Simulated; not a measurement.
Nudged elastic band of B2SiH3BrClOF

B2SiH3BrClOF, computed with RKS B3LYP-D4/def2-SVP.

It belongs to a series of runs on one base structure; here: band between the two ends. Figures and captions count atoms from 1; the log counts them from 0 in places.

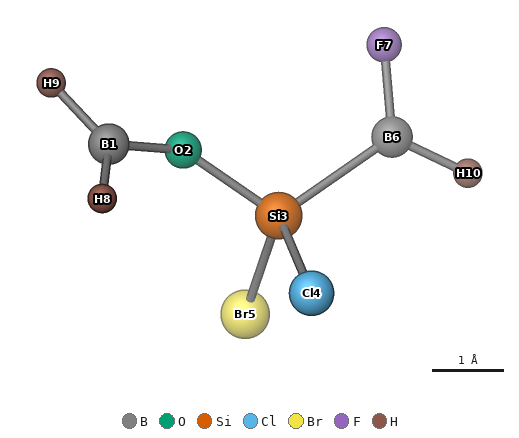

**Figure 1.** The starting structure (ball-and-stick view, seen at an oblique angle; atoms are numbered from 1 in the order of the input). Bond lengths as drawn: Br–Si 2.23 Å, B–F 1.32 Å, B–H 1.21 Å, B–O 1.36 Å, B–Si 2.03 Å, Cl–Si 2.07 Å and O–Si 1.66 Å.

## Input
```yaml
crystal:
  periodic: [false, false, false]
  atoms:
    - { symbol: B, position_ang: [-2.052566, 0.811998, 0.452278] }
    - { symbol: O, position_ang: [-0.734443, 0.715018, 0.145105] }
    - { symbol: Si, position_ang: [0.345618, -0.351359, -0.534559] }
    - { symbol: Cl, position_ang: [-0.45254, -2.265836, -0.528265] }
    - { symbol: Br, position_ang: [0.698844, 0.299615, -2.642492] }
    - { symbol: B, position_ang: [2.132729, -0.357288, 0.421302] }
    - { symbol: F, position_ang: [2.345571, 0.454253, 1.436468] }
    - { symbol: H, position_ang: [-2.794433, -0.120522, 0.248751] }
    - { symbol: H, position_ang: [-2.434744, 1.850988, 0.932782] }
    - { symbol: H, position_ang: [3.028965, -1.088067, 0.07163] }
basis:
  gaussian: { orbitals: def2-SVP }
hamiltonian:
  xc: b3lyp
  dispersion: d4
neb:
  order_check: false
  images: 5
  f_tol: 0.05
  max_iterations: 47
  initial_path: idpp
  final_atoms:
    - { symbol: B, position_ang: [-2.01592323, 0.81561945, 0.47363614] }
    - { symbol: O, position_ang: [-0.75998908, 0.74096478, -0.03229752] }
    - { symbol: Si, position_ang: [0.33966158, -0.36699379, -0.60367223] }
    - { symbol: Cl, position_ang: [-0.46259305, -2.27783674, -0.50948683] }
    - { symbol: Br, position_ang: [0.76297032, 0.15976085, -2.73043525] }
    - { symbol: B, position_ang: [2.083201, -0.31895374, 0.42926595] }
    - { symbol: F, position_ang: [2.22730821, 0.51629564, 1.43842643] }
    - { symbol: H, position_ang: [-2.42628716, 1.9075222, 0.78433379] }
    - { symbol: H, position_ang: [-2.67585552, -0.1883354, 0.60886372] }
    - { symbol: H, position_ang: [3.01050793, -1.03924325, 0.1443658] }
```

Run on 2 threads of Arm Neoverse V1, 24 GiB of memory available, shared host.

Run as:
```bash
dft run input.yaml --threads 2 --pin off --max-ram 3072MiB --backend cpu --events-out ev --progress --plain --runs-dir out
```

## The program's output
```
Engine: dft, aarch64-unknown-linux-gnu
Functional definition: B3LYP
  parameter a0 = 0.2
  parameter ax = 0.72
  parameter ac = 0.81
  exchange = (1 - a0 - ax)*slater_x + ax*b88_x + a0*exact_x
  correlation = (1 - ac)*vwn_rpa_c + ac*lyp_c
1442 factors; integrals over basis functions are off by at most 3.6e-4 eV
mean field evaluation 1: about -96594.9425 eV, gradient 5.1e1 eV
mean field evaluation 2: about -96583.5123 eV, gradient 9.4e1 eV
mean field evaluation 4: about -96599.5774 eV, gradient 4.2e0 eV
mean field evaluation 8: about -96599.6459 eV, gradient 9.1e-2 eV
mean field evaluation 16: about -96599.6459 eV, gradient 2.5e-5 eV
mean field -96599.64589303 eV, -3549.9715089771 hartree, gradient 2.5e-5 eV, S^2 0.000000; 0 other end points of the search recorded, 0 dependent functions left out
the calculation of the forces begins
reference -96599.64619601 eV, -3549.9715201115 hartree; 48, 48 occupied and 91, 91 virtual orbitals, 1442 factors
1442 factors; integrals over basis functions are off by at most 3.6e-4 eV
mean field evaluation 32: about -96599.6450 eV, gradient 2.5e-5 eV
mean field -96599.64496069 eV, -3549.9714747144 hartree, gradient 2.5e-5 eV, S^2 0.000000; 0 other end points of the search recorded, 0 dependent functions left out
[... from here on the field's lines of each further geometry are left out, up to the last ...]
NEB iter   1: max|band force component| = 5.771e-1 eV/Å  barrier→ = 0.1738 eV  barrier← = 0.1721 eV  Δτ_max = 0.0669 Å  (193 SCF iters)
NEB iter   2: max|band force component| = 3.171e-1 eV/Å  barrier→ = 0.1519 eV  barrier← = 0.1502 eV  CI = image 3  Δτ_max = 0.1676 Å  (157 SCF iters)
NEB iter   3: max|band force component| = 6.898e-1 eV/Å  barrier→ = 0.1854 eV  barrier← = 0.1837 eV  CI = image 3  Δτ_max = 0.0843 Å  (154 SCF iters)
NEB iter   4: max|band force component| = 2.974e-1 eV/Å  barrier→ = 0.1400 eV  barrier← = 0.1383 eV  CI = image 3  Δτ_max = 0.0621 Å  (157 SCF iters)
NEB iter   5: max|band force component| = 2.281e-1 eV/Å  barrier→ = 0.1348 eV  barrier← = 0.1331 eV  CI = image 3  Δτ_max = 0.1703 Å  (162 SCF iters)
NEB iter   6: max|band force component| = 2.832e-1 eV/Å  barrier→ = 0.1249 eV  barrier← = 0.1232 eV  CI = image 3  Δτ_max = 0.0854 Å  (153 SCF iters)
NEB iter   7: max|band force component| = 2.494e-1 eV/Å  barrier→ = 0.1160 eV  barrier← = 0.1143 eV  CI = image 3  Δτ_max = 0.0854 Å  (156 SCF iters)
NEB iter   8: max|band force component| = 3.785e-1 eV/Å  barrier→ = 0.1084 eV  barrier← = 0.1067 eV  CI = image 3  Δτ_max = 0.0426 Å  (158 SCF iters)
NEB iter   9: max|band force component| = 1.940e-1 eV/Å  barrier→ = 0.1026 eV  barrier← = 0.1009 eV  CI = image 3  Δτ_max = 0.0426 Å  (161 SCF iters)
NEB iter  10: max|band force component| = 1.876e-1 eV/Å  barrier→ = 0.1004 eV  barrier← = 0.0987 eV  CI = image 3  Δτ_max = 0.0426 Å  (161 SCF iters)
NEB iter  11: max|band force component| = 4.158e-1 eV/Å  barrier→ = 0.1004 eV  barrier← = 0.0987 eV  CI = image 3  Δτ_max = 0.0213 Å  (158 SCF iters)
NEB iter  12: max|band force component| = 2.291e-1 eV/Å  barrier→ = 0.0967 eV  barrier← = 0.0950 eV  CI = image 3  Δτ_max = 0.0427 Å  (161 SCF iters)
NEB iter  13: max|band force component| = 1.499e-1 eV/Å  barrier→ = 0.0911 eV  barrier← = 0.0894 eV  CI = image 3  Δτ_max = 0.0426 Å  (162 SCF iters)
NEB iter  14: max|band force component| = 9.248e-2 eV/Å  barrier→ = 0.0881 eV  barrier← = 0.0864 eV  CI = image 3  Δτ_max = 0.0426 Å  (155 SCF iters)
NEB iter  15: max|band force component| = 8.269e-2 eV/Å  barrier→ = 0.0855 eV  barrier← = 0.0838 eV  CI = image 3  Δτ_max = 0.0426 Å  (153 SCF iters)
NEB iter  16: max|band force component| = 7.080e-2 eV/Å  barrier→ = 0.0833 eV  barrier← = 0.0816 eV  CI = image 3  Δτ_max = 0.0662 Å  (157 SCF iters)
NEB iter  17: max|band force component| = 5.851e-2 eV/Å  barrier→ = 0.0804 eV  barrier← = 0.0787 eV  CI = image 3  Δτ_max = 0.0853 Å  (154 SCF iters)
NEB iter  18: max|band force component| = 3.440e-1 eV/Å  barrier→ = 0.0791 eV  barrier← = 0.0774 eV  CI = image 3  Δτ_max = 0.0427 Å  (151 SCF iters)
NEB iter  19: max|band force component| = 2.171e-1 eV/Å  barrier→ = 0.0796 eV  barrier← = 0.0779 eV  CI = image 3  Δτ_max = 0.0426 Å  (154 SCF iters)
NEB iter  20: max|band force component| = 1.427e-1 eV/Å  barrier→ = 0.0767 eV  barrier← = 0.0750 eV  CI = image 3  Δτ_max = 0.0411 Å  (148 SCF iters)
NEB iter  21: max|band force component| = 1.210e-1 eV/Å  barrier→ = 0.0747 eV  barrier← = 0.0730 eV  CI = image 3  Δτ_max = 0.0376 Å  (153 SCF iters)
NEB iter  22: max|band force component| = 3.946e-2 eV/Å  barrier→ = 0.0734 eV  barrier← = 0.0717 eV  CI = image 3  Δτ_max = 0.0162 Å  (154 SCF iters)
the calculation of the forces begins
reference -96599.63821578 eV, -3549.9712268434 hartree; 48, 48 occupied and 91, 91 virtual orbitals, 1442 factors
1442 factors; integrals over basis functions are off by at most 4.0e-4 eV
mean field evaluation 928: about -96599.5839 eV, gradient 2.4e-5 eV
mean field -96599.58394841 eV, -3549.9692325545 hartree, gradient 2.4e-5 eV, S^2 0.000000; 1 other end points of the search recorded, 0 dependent functions left out
the calculation of the forces begins
reference -96599.58425718 eV, -3549.9692439015 hartree; 48, 48 occupied and 91, 91 virtual orbitals, 1442 factors
NEB iter  23: max|band force component| = 4.549e-2 eV/Å  barrier→ = 0.0730 eV  barrier← = 0.0713 eV  CI = image 3  Δτ_max = 0.0000 Å  (168 SCF iters)
```

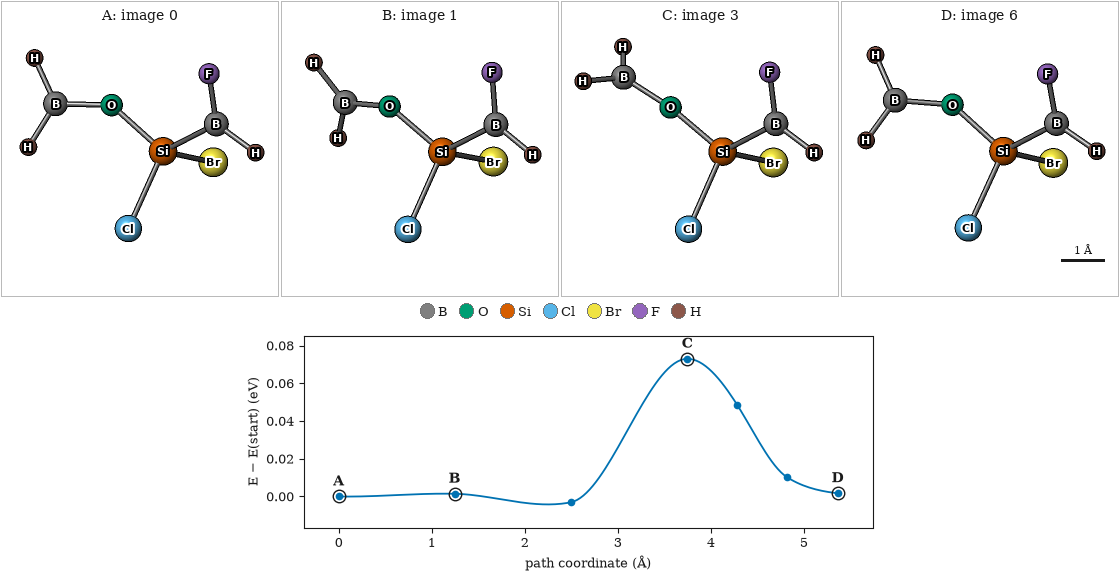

**Figure 2.** Images of the last band (counted from 0; ball-and-stick, seen at a tilt) above the energy along the path; the line is a cubic interpolation that uses the forces. The highest image is number 3, 0.073 eV above the start and 0.071 eV above the end (the climbing image); the end lies 0.002 eV above the start. The path is 5.36 Å long. The band converged in 23 iterations.

```
Total energy: -96600.10539078 eV, -3549.9883952080 hartree
Atom 0 at    -2.108568     0.789956     0.346727 Å, force     0.016397     0.005776     0.008078 eV/Å
Atom 1 at    -0.939062     0.214428     0.000483 Å, force    -0.020628    -0.023106    -0.001183 eV/Å
Atom 2 at     0.372146    -0.675265    -0.414545 Å, force     0.016267     0.005859     0.002582 eV/Å
Atom 3 at     0.093770    -2.611014     0.269948 Å, force     0.000743     0.000846    -0.001580 eV/Å
Atom 4 at     0.549269    -0.726348    -2.645991 Å, force    -0.001928    -0.002826    -0.000198 eV/Å
Atom 5 at     2.098169     0.091503     0.319356 Å, force    -0.004209     0.005719    -0.000850 eV/Å
Atom 6 at     2.088576     1.262547     0.924969 Å, force    -0.001737    -0.000873    -0.000396 eV/Å
Atom 7 at    -2.650947     1.532001    -0.438766 Å, force     0.005736     0.006488     0.001365 eV/Å
Atom 8 at    -2.573711     0.556081     1.438723 Å, force    -0.008801     0.001863    -0.005558 eV/Å
Atom 9 at     3.153360    -0.485090     0.202097 Å, force    -0.001840     0.000255    -0.002260 eV/Å
Dipole moment:     0.173797     0.058058     0.097087 e Å
this run last wrote the band of iteration 23 to [file]; this run last wrote the band within `neb.f_tol` of iteration 22 to [file]
```

## The last band as extended XYZ (Å, eV, eV/Å)
```
10
Properties=species:S:1:pos:R:3:forces:R:3 image=0 energy=-96600.17809
B    -2.0526    0.8120    0.4523    0.0124  -0.0051  -0.0033
O    -0.7344    0.7150    0.1451   -0.0059   0.0029  -0.0001
Si    0.3456   -0.3514   -0.5346    0.0010   0.0028   0.0013
Cl   -0.4525   -2.2658   -0.5283   -0.0006  -0.0006  -0.0004
Br    0.6988    0.2996   -2.6425   -0.0008  -0.0014   0.0036
B     2.1327   -0.3573    0.4213   -0.0039   0.0001  -0.0040
F     2.3456    0.4543    1.4365   -0.0004   0.0031   0.0038
H    -2.7944   -0.1205    0.2488   -0.0019   0.0022   0.0005
H    -2.4347    1.8510    0.9328   -0.0014  -0.0010   0.0004
H     3.0290   -1.0881    0.0716    0.0017  -0.0029  -0.0017
10
Properties=species:S:1:pos:R:3:forces:R:3 image=1 energy=-96600.17665
B    -2.0870    0.8068    0.3428    0.0055   0.0010  -0.0029
O    -0.7634    0.5189    0.4503   -0.0074   0.0012   0.0021
Si    0.3307   -0.4545   -0.3449    0.0030  -0.0027   0.0002
Cl   -0.2872   -2.4234   -0.1572    0.0002  -0.0004  -0.0001
Br    0.3825    0.1065   -2.5119   -0.0008  -0.0001   0.0001
B     2.2131   -0.2413    0.3730   -0.0003  -0.0006   0.0010
F     2.4958    0.7347    1.2105    0.0000  -0.0003   0.0006
H    -2.7515    0.3099   -0.5371    0.0004  -0.0001   0.0005
H    -2.5557    1.5691    1.1521   -0.0006   0.0005   0.0006
H     3.1057   -0.9779    0.0256   -0.0001   0.0015  -0.0022
10
Properties=species:S:1:pos:R:3:forces:R:3 image=2 energy=-96600.18121
B    -2.0520    0.8332    0.3300   -0.0110  -0.0404  -0.0032
O    -0.8925    0.1543    0.5057   -0.0136  -0.0131   0.0024
Si    0.3142   -0.6532   -0.2994    0.0123   0.0131   0.0118
Cl    0.0238   -2.6728    0.0374    0.0019   0.0087  -0.0028
Br    0.2197   -0.2482   -2.5011   -0.0180   0.0033   0.0038
B     2.1498   -0.0678    0.3255    0.0031  -0.0144  -0.0118
F     2.2750    1.0434    1.0223    0.0065   0.0079   0.0091
H    -2.4742    1.0400   -0.7837    0.0137   0.0101  -0.0051
H    -2.6296    1.2060    1.3220   -0.0002   0.0248  -0.0042
H     3.1488   -0.6862    0.0443    0.0054   0.0001   0.0000
10
Properties=species:S:1:pos:R:3:forces:R:3 image=3 energy=-96600.10508
B    -2.1086    0.7900    0.3467    0.0164   0.0058   0.0081
O    -0.9391    0.2144    0.0005   -0.0206  -0.0231  -0.0012
Si    0.3721   -0.6753   -0.4145    0.0163   0.0059   0.0026
Cl    0.0938   -2.6110    0.2699    0.0007   0.0008  -0.0016
Br    0.5493   -0.7263   -2.6460   -0.0019  -0.0028  -0.0002
B     2.0982    0.0915    0.3194   -0.0042   0.0057  -0.0008
F     2.0886    1.2625    0.9250   -0.0017  -0.0009  -0.0004
H    -2.6509    1.5320   -0.4388    0.0057   0.0065   0.0014
H    -2.5737    0.5561    1.4387   -0.0088   0.0019  -0.0056
H     3.1534   -0.4851    0.2021   -0.0018   0.0003  -0.0023
10
Properties=species:S:1:pos:R:3:forces:R:3 image=4 energy=-96600.12938
B    -2.1016    0.7238    0.3121   -0.0045  -0.0097  -0.0209
O    -0.9626    0.2767   -0.2607    0.0339   0.0226  -0.0205
Si    0.3811   -0.6623   -0.4297   -0.0145   0.0131  -0.0254
Cl    0.0720   -2.5020    0.4748   -0.0147   0.0135   0.0176
Br    0.6855   -0.9703   -2.6219    0.0091  -0.0254   0.0009
B     2.0623    0.1962    0.3098   -0.0179  -0.0080   0.0280
F     1.9985    1.3786    0.8893   -0.0008   0.0035  -0.0108
H    -2.7344    1.5602   -0.2880   -0.0073   0.0199   0.0409
H    -2.4561    0.2957    1.3868    0.0211  -0.0366  -0.0071
H     3.1383   -0.3479    0.2305   -0.0043   0.0071  -0.0027
10
Properties=species:S:1:pos:R:3:forces:R:3 image=5 energy=-96600.16797
B    -2.0848    0.6505    0.2703    0.0122  -0.0072  -0.0346
O    -0.9436    0.3790   -0.4090   -0.0042   0.0005   0.0149
Si    0.3793   -0.6254   -0.4205    0.0035   0.0154  -0.0243
Cl   -0.0060   -2.3231    0.7068   -0.0107   0.0120   0.0085
Br    0.7258   -1.2089   -2.5457   -0.0060  -0.0112   0.0070
B     2.0541    0.2816    0.2739   -0.0085  -0.0067   0.0252
F     1.9843    1.5077    0.7528    0.0038   0.0010  -0.0092
H    -2.7673    1.5586   -0.1375   -0.0036   0.0123   0.0230
H    -2.3865    0.0012    1.2449    0.0115  -0.0213  -0.0066
H     3.1276   -0.2725    0.2670    0.0021   0.0051  -0.0039
10
Properties=species:S:1:pos:R:3:forces:R:3 image=6 energy=-96600.17639
B    -2.0255    0.7895    0.4772    0.0109  -0.0031   0.0054
O    -0.7798    0.7187   -0.0541   -0.0125   0.0044   0.0055
Si    0.3353   -0.3910   -0.5910    0.0079   0.0019   0.0090
Cl   -0.4143   -2.3133   -0.3746    0.0007   0.0029  -0.0039
Br    0.6964    0.0292   -2.7527   -0.0033  -0.0043   0.0007
B     2.0999   -0.2432    0.3956    0.0075   0.0068   0.0120
F     2.2449    0.6492    1.3544   -0.0024  -0.0069  -0.0105
H    -2.4572    1.8861    0.7382    0.0014  -0.0052  -0.0057
H    -2.6557   -0.2217    0.6822   -0.0058   0.0038  -0.0068
H     3.0391   -0.9546    0.1278   -0.0043  -0.0003  -0.0056
```

## Results in brief

- outcome: converged
- highest image above the start: 0.073 eV
- highest image above the end: 0.071 eV
- wall time: 11 min (CPU time 21 min)
- peak memory: 0.44 GiB

Whether the highest image is a saddle point, and of what order, was not checked.
